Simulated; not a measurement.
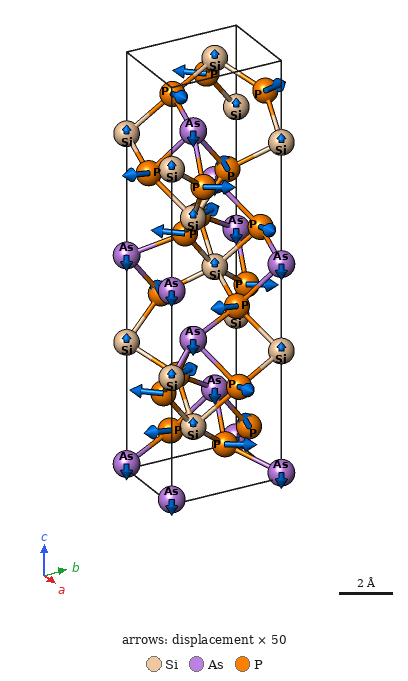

A relaxation of solid SiAsP3 (built on the NaNbO3-161 type type). The starting structure is drawn; blue arrows show the displacements (the part carried along by the change of the cell is left out), magnified 50 times.

The picture is a ball-and-stick view of the conventional cell (3 times the calculation's cell), seen slightly off an axis. Lengths and directions refer to the drawn axes.

These are results of DFT, r2SCAN+rVV10, plane waves, PAW, not measurements.

The input:
```yaml
crystal:
  lattice:
    - [3.0338200592, 1.7515768263, 5.4487395435]
    - [-3.0338200592, 1.7515768263, 5.4487395435]
    - [0.0, -3.5031536572, 5.448739542]
  atoms:
    - { symbol: Si, position: [0.6958070326, 0.6958070326, 0.6958070326] }
    - { symbol: Si, position: [0.1958070326, 0.1958070326, 0.1958070326] }
    - { symbol: As, position: [0.9874826927, 0.9874826927, 0.9874826927] }
    - { symbol: As, position: [0.4874826927, 0.4874826927, 0.4874826927] }
    - { symbol: P, position: [0.8150616381, 0.3988350594, 0.0743145772] }
    - { symbol: P, position: [0.0743145772, 0.8150616381, 0.3988350594] }
    - { symbol: P, position: [0.3988350594, 0.0743145772, 0.8150616381] }
    - { symbol: P, position: [0.8988350594, 0.3150616381, 0.5743145772] }
    - { symbol: P, position: [0.3150616381, 0.5743145772, 0.8988350594] }
    - { symbol: P, position: [0.5743145772, 0.8988350594, 0.3150616381] }
kpoints:
  mp_grid: { grid: [6, 6, 6] }
hamiltonian:
  xc: r2scan
  dispersion: rvv10
scf:
  occupations: { method: fermi_dirac, width: 0.03 }
relax:
  f_tol: 0.01
  cell: {}
  max_steps: 120
output:
  write_density: true
  write_potential: true
  elf: true
  volumetric_format: npy
```

Launched with:
```bash
dft run input.yaml --threads 4 --pin off --max-ram 4608MiB --backend cpu --events-out ev --progress --plain --runs-dir out
```

Atoms of which element are displaced furthest, and by how much?

Phosphorus: up to 0.027 Å, against 0.013 Å for arsenic.

Describe the change and its energy.

Over 3 accepted moves (4 points after the start) the energy falls by 1.6 meV per atom. The largest force component goes from 0.15 to 0.0073 eV/Å. The pressure goes from 0.82 to −0.03 GPa. The SCF was repeated once at an unchanged geometry on a basis and grid sized afresh for the cell, which shifted the energy by less than 0.05 meV per atom at most. The largest moves relative to the cell, 0.027 Å, are those of P5, P6, P7, P8, P9 and P10. P10 goes roughly along [1 1 0]. Largest moves by element: P 0.027 Å, As 0.013 Å, Si 0.007 Å. The drawn cell changes as follows: a = b 6.068 → 6.080 Å (+0.2 %), c 16.346 → 16.405 Å (+0.4 %); the volume changes by +0.8 %. Some distances before and after: Si1–P5 2.339 → 2.354 Å, Si1–P10 2.410 → 2.424 Å, As3–P10 2.445 → 2.432 Å, As3–P5 2.510 → 2.517 Å. The space group stays R3c (No. 161).

The r2SCAN+rVV10 relaxation behind this (10 atoms in its input) took 70 s on 4 threads of Arm Neoverse V2, with a peak memory of 1.2 GiB. The host was shared, and the program was a development build.
